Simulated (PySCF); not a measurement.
Geometry relaxation of CHClFNSi (charge +1) (part 1 of 2)

The run: geometry relaxation of CHClFNSi, charge +1, multiplicity 2. Method and program: HF/3-21G, UHF (PySCF 2.14.0).

The atoms were displaced at random from an optimised geometry. The geometry is that of the parent species in another charge or spin state. Figures and captions count atoms from 1; the log counts them from 0 in places.

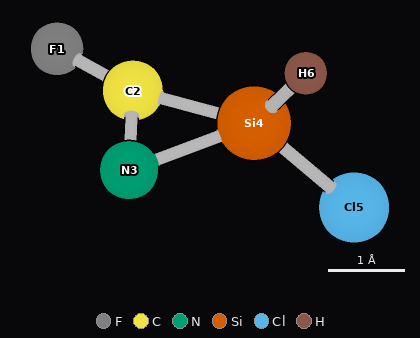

Figure 1. The input geometry (ball-and-stick view, seen at a tilt; atoms are numbered from 1 in the order of the input). Bond lengths as drawn: Cl–Si 2.03 Å, C–F 1.33 Å, C–N 1.31 Å, C–Si 1.75 Å, H–Si 1.49 Å and N–Si 1.79 Å.

## Input file (job.py)
```python
import numpy
from pyscf import gto, symm
from pyscf.hessian import thermo
from pyscf.geomopt.geometric_solver import kernel as optimise

mol = gto.Mole()
mol.atom = [
    ('F', (0.184415, -2.316243, -0.637303)),
    ('C', (0.215052, -1.070181, -0.185995)),
    ('N', (1.278760, -0.377223, 0.149675)),
    ('Si', (-0.239452, 0.574604, 0.219571)),
    ('Cl', (-0.519043, 2.082387, -1.118076)),
    ('H', (-0.774587, 0.968754, 1.553393)),
]
mol.verbose = 3
mol.max_memory = 1860
mol.charge = 1
mol.spin = 1
mol.basis = '3-21g'
mol.build()

myscf = mol.UHF()
myscf.conv_tol = 1e-10
myscf = myscf.newton()
converged, mol_eq = optimise(myscf, maxsteps=80)
print('converged:', converged)
print(mol_eq.tostring())

myscf.reset(mol_eq)
mol = mol_eq
myscf.kernel()
etot = myscf.e_tot
print('Final energy', etot)
hess = myscf.Hessian().kernel()
modes = thermo.harmonic_analysis(mol, hess)
print('frequencies (1/cm)', numpy.round(modes['freq_wavenumber'], 1))
symm.geom.TOLERANCE = 1e-3  # for the symmetry number
th = thermo.thermo(myscf, modes['freq_au'], 298.15, 101325)
thermo.dump_thermo(mol, th)
```

Machine: 1 thread of Arm Neoverse V2, 24 GiB of memory available, shared host.

Command:
```bash
OMP_NUM_THREADS=1 python job.py
```

## What the program printed
```
[file] SyntaxWarning: invalid escape sequence '\W'
  S = {(paw_set(r)[0], bool(re.search(r"spin_orbit\W+true|paw_fr", str((r.get("files") or {}).get("input") or "")) or re.search("(?i)spin.orbit\W+(value\W+)?(true|yes)|value\W+spin-orbit", json.dumps(r.get("inputs"), default=str)))) for r in records}

#|     Arguments passed to driver run_optimizer():      |#
customengine              <pyscf.geomopt.geometric_solver.PySCFEngine object>
maxiter                   80
----------------------------------------------------------
Custom engine selected.
Bonds will be generated from interatomic distances less than 1.20 times sum of covalent radii
18 internal coordinates being used (instead of 18 Cartesians)
Internal coordinate system (atoms numbered from 1):
Distance 1-2
Distance 2-3
Distance 2-4
Distance 3-4
Distance 4-5
Distance 4-6
Angle 3-2-4
Angle 2-3-4
Angle 2-4-3
Angle 2-4-6
Angle 3-4-5
Angle 3-4-6
Angle 5-4-6
LinearAngleX 1-2-4
LinearAngleY 1-2-4
Out-of-Plane 2-1-3-4
Out-of-Plane 4-2-5-6
Dihedral 3-2-4-5
Dihedral 3-2-4-6
Dihedral 1-2-3-4
Dihedral 2-3-4-5
Dihedral 2-3-4-6
Translation-X 1-6
Translation-Y 1-6
Translation-Z 1-6
Rotation-A 1-6
Rotation-B 1-6
Rotation-C 1-6
<class 'geometric.internal.Distance'> : 6
<class 'geometric.internal.Angle'> : 7
<class 'geometric.internal.LinearAngle'> : 2
<class 'geometric.internal.OutOfPlane'> : 2
<class 'geometric.internal.Dihedral'> : 5
<class 'geometric.internal.TranslationX'> : 1
<class 'geometric.internal.TranslationY'> : 1
<class 'geometric.internal.TranslationZ'> : 1
<class 'geometric.internal.RotationA'> : 1
<class 'geometric.internal.RotationB'> : 1
<class 'geometric.internal.RotationC'> : 1
> ===== Optimization Info: ====
> Job type: Energy minimization
> Maximum number of optimization cycles: 80
> Initial / maximum trust radius (Angstrom): 0.100 / 0.300
> Convergence Criteria:
> Will converge when all 5 criteria are reached:
>  |Delta-E| < 1.00e-06
>  RMS-Grad  < 3.00e-04
>  Max-Grad  < 4.50e-04
>  RMS-Disp  < 1.20e-03
>  Max-Disp  < 1.80e-03
> === End Optimization Info ===

Geometry optimization cycle 1
Cartesian coordinates (Angstrom)
 Atom        New coordinates             dX        dY        dZ
   F   0.184415  -2.316243  -0.637303    0.000000  0.000000  0.000000
   C   0.215052  -1.070181  -0.185995    0.000000  0.000000  0.000000
   N   1.278760  -0.377223   0.149675    0.000000  0.000000  0.000000
  Si  -0.239452   0.574604   0.219571    0.000000  0.000000 -0.000000
  Cl  -0.519043   2.082387  -1.118076    0.000000  0.000000  0.000000
   H  -0.774587   0.968754   1.553393    0.000000  0.000000  0.000000

WARN: Mole.unit (angstrom) is changed to Bohr

WARN: HOMO -0.235560236992851 >= LUMO -0.235560236992851

converged SCF energy = -935.574775123182  <S^2> = 0.91741772  2S+1 = 2.1609421
--------------- SecondOrderUHF_Scanner gradients ---------------
         x                y                z
0 F     0.0152796270    -0.0343248945    -0.0127511894
1 C    -0.0891882416     0.1055020741     0.0300106583
2 N     0.0171301240     0.0373956090     0.0095614783
3 Si     0.0595870798    -0.1079599630    -0.0566325552
4 Cl     0.0024853663    -0.0102674093     0.0183830055
5 H    -0.0052939555     0.0096545837     0.0114286025
----------------------------------------------
cycle 1: E = -935.574775123  dE = -935.575  norm(grad) = 0.206053
Step    0 : Gradient = 8.412e-02/1.414e-01 (rms/max) Energy = -935.5747751232
Hessian Eigenvalues: 3.36332e-02 4.43280e-02 4.94912e-02 ... 3.08786e-01 5.67945e-01 6.05504e-01

Geometry optimization cycle 2
Cartesian coordinates (Angstrom)
 Atom        New coordinates             dX        dY        dZ
   F   0.103867  -2.277893  -0.708700   -0.080548  0.038350 -0.071397
   C   0.311967  -1.102506  -0.207737    0.096915 -0.032325 -0.021742
   N   1.301169  -0.405497   0.218340    0.022409 -0.028274  0.068665
  Si  -0.218589   0.655387   0.302480    0.020863  0.080783  0.082909
  Cl  -0.551682   2.022233  -1.213204   -0.032639 -0.060154 -0.095128
   H  -0.801587   0.970373   1.590085   -0.027000  0.001619  0.036692
converged SCF energy = -935.602610049331  <S^2> = 0.82349249  2S+1 = 2.0721897
--------------- SecondOrderUHF_Scanner gradients ---------------
         x                y                z
0 F    -0.0064578194    -0.0094118460    -0.0059226619
1 C    -0.0210768402     0.0080112817     0.0000741908
2 N     0.0153956163     0.0243092168     0.0111843197
3 Si     0.0141562285    -0.0215902039    -0.0062501998
4 Cl    -0.0007872901    -0.0029263657     0.0040166091
5 H    -0.0012298952     0.0016079172    -0.0031022580
----------------------------------------------
cycle 2: E = -935.602610049  dE = -0.0278349  norm(grad) = 0.0486978
Step    1 : Displace = 9.952e-02/1.184e-01 (rms/max) Trust = 1.000e-01 (=) Grad = 1.988e-02/3.087e-02 (rms/max) E (change) = -935.6026100493 (-2.783e-02) Quality = 1.043
Hessian Eigenvalues: 3.51328e-02 4.51401e-02 4.95070e-02 ... 3.08161e-01 5.56838e-01 6.01476e-01

Geometry optimization cycle 3
Cartesian coordinates (Angstrom)
 Atom        New coordinates             dX        dY        dZ
   F   0.162962  -2.306425  -0.683507    0.059094 -0.028532  0.025193
   C   0.302465  -1.124729  -0.213309   -0.009502 -0.022224 -0.005572
   N   1.264779  -0.436466   0.185754   -0.036390 -0.030969 -0.032586
  Si  -0.260922   0.673774   0.295729   -0.042332  0.018387 -0.006751
  Cl  -0.533899   2.077262  -1.215670    0.017783  0.055029 -0.002466
   H  -0.790240   0.978682   1.612268    0.011347  0.008309  0.022183
converged SCF energy = -935.605064656861  <S^2> = 0.79894258  2S+1 = 2.048358
--------------- SecondOrderUHF_Scanner gradients ---------------
         x                y                z
0 F     0.0044146382     0.0094044629     0.0032496630
1 C     0.0000457240     0.0028087920     0.0024878494
2 N    -0.0031820534    -0.0096333438    -0.0044451806
3 Si    -0.0006121049    -0.0060025055     0.0000667430
4 Cl    -0.0005423559     0.0016992200    -0.0002189176
5 H    -0.0001238480     0.0017233744    -0.0011401572
----------------------------------------------
cycle 3: E = -935.605064657  dE = -0.00245461  norm(grad) = 0.0172969
Step    2 : Displace = 5.018e-02/7.037e-02 (rms/max) Trust = 1.414e-01 (+) Grad = 7.061e-03/1.108e-02 (rms/max) E (change) = -935.6050646569 (-2.455e-03) Quality = 0.836
Hessian Eigenvalues: 3.53025e-02 4.53714e-02 4.95103e-02 ... 3.16256e-01 5.94860e-01 7.15873e-01

Geometry optimization cycle 4
Cartesian coordinates (Angstrom)
 Atom        New coordinates             dX        dY        dZ
   F   0.149116  -2.309333  -0.688197   -0.013845 -0.002908 -0.004690
   C   0.310760  -1.123943  -0.215884    0.008294  0.000786 -0.002575
   N   1.266358  -0.423710   0.193077    0.001580  0.012755  0.007323
  Si  -0.258305   0.680711   0.298120    0.002616  0.006937  0.002391
  Cl  -0.529977   2.068859  -1.225591    0.003922 -0.008404 -0.009921
   H  -0.792808   0.969515   1.619741   -0.002568 -0.009167  0.007473
converged SCF energy = -935.605447857715  <S^2> = 0.7997131  2S+1 = 2.0491101
--------------- SecondOrderUHF_Scanner gradients ---------------
         x                y                z
0 F    -0.0003093588     0.0010406465    -0.0003817278
1 C     0.0010066941     0.0021948057     0.0018043612
2 N     0.0003290523    -0.0016758295    -0.0007030620
3 Si    -0.0003702662    -0.0035894025    -0.0008023978
4 Cl    -0.0002721957     0.0008481973    -0.0003590875
5 H    -0.0003839258     0.0011815825     0.0004419139
----------------------------------------------
cycle 4: E = -935.605447858  dE = -0.000383201  norm(grad) = 0.00549069
Step    3 : Displace = 1.226e-02/1.490e-02 (rms/max) Trust = 2.000e-01 (+) Grad = 2.242e-03/3.697e-03 (rms/max) E (change) = -935.6054478577 (-3.832e-04) Quality = 1.154
Hessian Eigenvalues: 3.52943e-02 4.47867e-02 4.92381e-02 ... 3.37448e-01 5.93832e-01 7.14299e-01

Geometry optimization cycle 5
Cartesian coordinates (Angstrom)
 Atom        New coordinates             dX        dY        dZ
   F   0.149286  -2.312593  -0.684919    0.000169 -0.003260  0.003278
   C   0.308887  -1.123272  -0.218200   -0.001873  0.000672 -0.002317
   N   1.262776  -0.420142   0.192802   -0.003582  0.003568 -0.000274
  Si  -0.256550   0.688502   0.299614    0.001755  0.007791  0.001494
  Cl  -0.526109   2.068695  -1.229496    0.003868 -0.000164 -0.003905
   H  -0.793145   0.960908   1.621464   -0.000337 -0.008607  0.001724
converged SCF energy = -935.605522766171  <S^2> = 0.79842059  2S+1 = 2.0478482
--------------- SecondOrderUHF_Scanner gradients ---------------
         x                y                z
0 F    -0.0007765927    -0.0005348043    -0.0007968918
1 C     0.0007164556     0.0017536091     0.0011470554
2 N     0.0015321755    -0.0008392162    -0.0000234144
3 Si    -0.0014952561    -0.0009564008     0.0002136281
4 Cl    -0.0000783069     0.0002370855    -0.0003586052
5 H     0.0001015245     0.0003397266    -0.0001817721
----------------------------------------------
cycle 5: E = -935.605522766  dE = -7.49085e-05  norm(grad) = 0.00360923
Step    4 : Displace = 6.133e-03/9.030e-03 (rms/max) Trust = 2.828e-01 (+) Grad = 1.473e-03/2.215e-03 (rms/max) E (change) = -935.6055227662 (-7.491e-05) Quality = 1.439
Hessian Eigenvalues: 3.18871e-02 3.96002e-02 4.82795e-02 ... 3.30491e-01 5.91893e-01 8.09222e-01

Geometry optimization cycle 6
Cartesian coordinates (Angstrom)
 Atom        New coordinates             dX        dY        dZ
   F   0.153790  -2.321797  -0.673767    0.004505 -0.009205  0.011151
   C   0.304777  -1.125746  -0.221024   -0.004110 -0.002475 -0.002824
   N   1.255570  -0.415374   0.187266   -0.007206  0.004768 -0.005536
  Si  -0.254601   0.696720   0.296779    0.001948  0.008218 -0.002835
  Cl  -0.519783   2.078287  -1.228925    0.006326  0.009593  0.000571
   H  -0.794608   0.950008   1.620936   -0.001463 -0.010900 -0.000528
converged SCF energy = -935.605582550191  <S^2> = 0.79606496  2S+1 = 2.0455463
--------------- SecondOrderUHF_Scanner gradients ---------------
         x                y                z
0 F    -0.0007363357    -0.0010513602    -0.0006652417
1 C     0.0000745259     0.0006595149     0.0004287543
2 N     0.0022433511    -0.0001698235     0.0004645150
3 Si    -0.0021100616     0.0010746019    -0.0001677109
4 Cl     0.0001566064    -0.0002103308    -0.0000681239
5 H     0.0003719139    -0.0003026023     0.0000078072
----------------------------------------------
cycle 6: E = -935.60558255  dE = -5.9784e-05  norm(grad) = 0.00373233
Step    5 : Displace = 1.071e-02/1.525e-02 (rms/max) Trust = 3.000e-01 (+) Grad = 1.524e-03/2.374e-03 (rms/max) E (change) = -935.6055825502 (-5.978e-05) Quality = 1.365
Hessian Eigenvalues: 2.14321e-02 3.83020e-02 4.88068e-02 ... 3.31848e-01 5.94902e-01 8.11546e-01

Geometry optimization cycle 7
Cartesian coordinates (Angstrom)
 Atom        New coordinates             dX        dY        dZ
   F   0.158609  -2.328924  -0.664724    0.004818 -0.007127  0.009043
   C   0.300447  -1.128112  -0.223677   -0.004330 -0.002366 -0.002653
   N   1.248865  -0.412881   0.181730   -0.006705  0.002493 -0.005536
  Si  -0.249464   0.702703   0.295758    0.005137  0.005983 -0.001021
  Cl  -0.515714   2.085669  -1.226722    0.004069  0.007381  0.002203
   H  -0.797597   0.943643   1.618900   -0.002990 -0.006365 -0.002036
converged SCF energy = -935.605620004132  <S^2> = 0.79318431  2S+1 = 2.0427279
--------------- SecondOrderUHF_Scanner gradients ---------------
         x                y                z
0 F    -0.0003702681    -0.0006104148    -0.0001950940
1 C    -0.0002727953     0.0003744268     0.0000231614
2 N     0.0017514247    -0.0002464660     0.0004130668
3 Si    -0.0016959223     0.0015667561    -0.0004594814
4 Cl     0.0002110187    -0.0004661698     0.0001496977
5 H     0.0003765422    -0.0006181323     0.0000686495
----------------------------------------------
cycle 7: E = -935.605620004  dE = -3.74539e-05  norm(grad) = 0.00322748
Step    6 : Displace = 8.703e-03/1.260e-02 (rms/max) Trust = 3.000e-01 (=) Grad = 1.318e-03/2.354e-03 (rms/max) E (change) = -935.6056200041 (-3.745e-05) Quality = 1.444
Hessian Eigenvalues: 1.60024e-02 3.83495e-02 4.88377e-02 ... 3.37393e-01 5.95312e-01 7.49141e-01

Geometry optimization cycle 8
Cartesian coordinates (Angstrom)
 Atom        New coordinates             dX        dY        dZ
   F   0.164596  -2.336815  -0.657560    0.005987 -0.007891  0.007164
   C   0.296625  -1.132269  -0.226117   -0.003821 -0.004157 -0.002440
   N   1.241809  -0.411159   0.175755   -0.007056  0.001722 -0.005976
  Si  -0.243817   0.706159   0.295526    0.005647  0.003456 -0.000232
  Cl  -0.513003   2.093488  -1.222232    0.002710  0.007819  0.004490
   H  -0.801065   0.942695   1.615894   -0.003467 -0.000948 -0.003006
converged SCF energy = -935.605647267218  <S^2> = 0.7902768  2S+1 = 2.0398792
--------------- SecondOrderUHF_Scanner gradients ---------------
         x                y                z
0 F    -0.0000658091    -0.0000609307     0.0002139402
1 C    -0.0002506876     0.0003158296    -0.0001446494
2 N     0.0005878027    -0.0001707764     0.0002095461
3 Si    -0.0006836143     0.0008143722    -0.0006166421
4 Cl     0.0001631947    -0.0003590320     0.0002484911
5 H     0.0002491137    -0.0005394627     0.0000893142
----------------------------------------------
cycle 8: E = -935.605647267  dE = -2.72631e-05  norm(grad) = 0.00165681
Step    7 : Displace = 8.422e-03/1.237e-02 (rms/max) Trust = 3.000e-01 (=) Grad = 6.764e-04/1.229e-03 (rms/max) E (change) = -935.6056472672 (-2.726e-05) Quality = 1.319
Hessian Eigenvalues: 1.55236e-02 3.80607e-02 4.88636e-02 ... 3.33722e-01 5.93550e-01 7.59714e-01

Geometry optimization cycle 9
Cartesian coordinates (Angstrom)
 Atom        New coordinates             dX        dY        dZ
   F   0.167923  -2.339845  -0.658008    0.003328 -0.003029 -0.000447
   C   0.295219  -1.134887  -0.227317   -0.001406 -0.002617 -0.001199
   N   1.238764  -0.411555   0.173768   -0.003045 -0.000396 -0.001987
  Si  -0.240407   0.706754   0.297606    0.003410  0.000596  0.002080
  Cl  -0.513311   2.094472  -1.220186   -0.000308  0.000985  0.002046
   H  -0.803043   0.947158   1.615402   -0.001979  0.004463 -0.000492
converged SCF energy = -935.605657904093  <S^2> = 0.78887706  2S+1 = 2.0385064
--------------- SecondOrderUHF_Scanner gradients ---------------
         x                y                z
0 F     0.0000504543     0.0001588201     0.0003080049
1 C    -0.0000391820     0.0004195767    -0.0001492904
2 N    -0.0001186483    -0.0002186133    -0.0000029014
3 Si     0.0000156742     0.0000268623    -0.0004078464
4 Cl     0.0000594355    -0.0001456436     0.0001376922
5 H     0.0000322663    -0.0002410022     0.0001143411
```

Cost: the PySCF run behind this (6 atoms in its input) took 20 s (wall time) on one thread of Arm Neoverse V2. The machine was shared with other jobs, which can slow a run.
